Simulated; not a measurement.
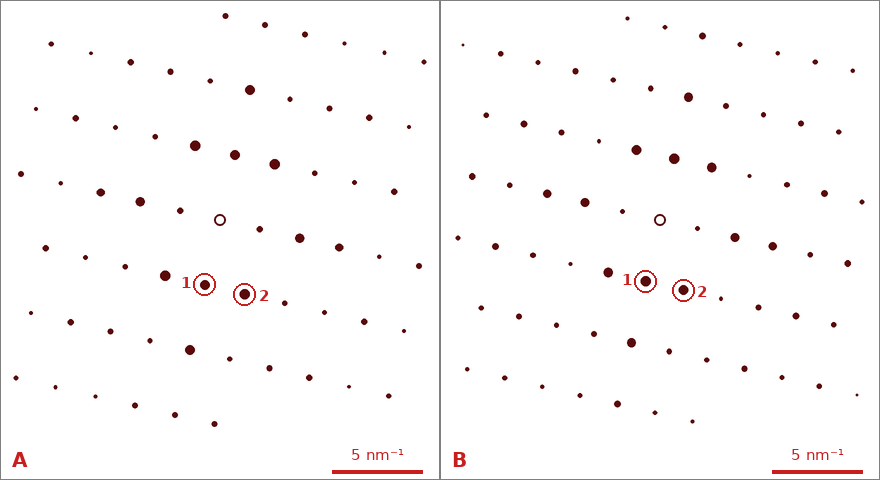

Kinematic electron diffraction patterns (200 kV, B = 0.5 Å², same scale) along [110] of the run's own cell, for the start and the end of one relaxation of GaBiP4 with the program, DFT PBE, scalar-relativistic, plane waves, PAW. k mesh 8×8×8. The start is a generated model structure, and the relaxation ends in the nearest stationary point of its symmetry, not necessarily the ground state. Spot 1 is -1 1 0 and spot 2 is -1 1 1 in both.

Start structure:

```yaml
crystal:
  lattice:
    - [0.00000, 3.79705, 3.79705]
    - [3.79705, 0.00000, 3.79705]
    - [3.79705, 3.79705, 0.00000]
  atoms:
    - { symbol: Ga, position: [0.25000, 0.25000, 0.25000] }
    - { symbol: Bi, position: [0.00000, 0.00000, 0.00000] }
    - { symbol: P, position: [0.62577, 0.12269, 0.62577] }
    - { symbol: P, position: [0.62577, 0.62577, 0.12269] }
    - { symbol: P, position: [0.62577, 0.62577, 0.62577] }
    - { symbol: P, position: [0.12269, 0.62577, 0.62577] }
```

Q: Which pattern belongs to the start structure, and which to the relaxed one?

A: A is the start: its cell gives d(1) = 2.685 Å, d(2) = 2.290 Å and an angle of 31.5°. B is the relaxed structure, with d(1) = 2.843 Å (+5.9 %), d(2) = 2.425 Å (+5.9 %) and 31.5°.

Q: Name reflections whose intensity changes strongly on relaxation.

A: 0 0 1 goes from 13 to 3.2 % of the strongest spot; 2 -2 2 goes from 10 to 4.3 % of the strongest spot.

Q: Summarise the relaxation behind the change.

A: The volume changed by +18.7 % to 21.66 Å³ an atom; with the mean shift removed, the atoms moved by up to 0.35 Å relative to the cell; the space group stayed F-43m (No. 216); the free energy fell by 110 meV an atom. Relaxed cell: a = 5.686 Å, b = 5.686 Å, c = 5.686 Å, α = 60.00°, β = 60.00°, γ = 60.00°.

Run time: a run of the PBE cell relaxation behind this (6 atoms in its input) took 2.1 min of wall time on one thread of Arm Neoverse V2, with a peak memory of 0.42 GiB. Command: `dft run input.yaml --threads 1 --pin off --max-ram 2560MiB --backend cpu --events-out ev --progress --plain --runs-dir out`. The host was shared with other jobs. The program was a development build.
